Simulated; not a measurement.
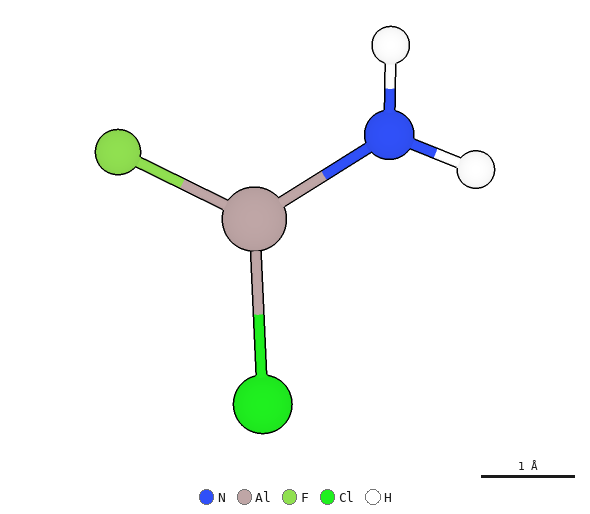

A ball-and-stick model of a molecule. Every bond is drawn as one stick, whatever its order.

The geometry was computed by an optimisation with PBE0-D4/def2-TZVP. No frequency run is at hand to confirm it as a minimum.

What does the picture show?

It has 6 atoms: 1 aluminium, 1 chlorine, 1 fluorine, 2 hydrogen and 1 nitrogen (AlClFH2N). Its SMILES string is `[NH2][Al]([F])[Cl]`. This geometry has Cs symmetry. All atoms lie on one plane. Coordination: 1 N trigonal planar; 1 Al trigonal planar.

The PBE0-D4/def2-TZVP relaxation behind this (6 atoms in its input) took 4.3 s (wall time) on 4 threads (processor not recorded). The program was a development build.
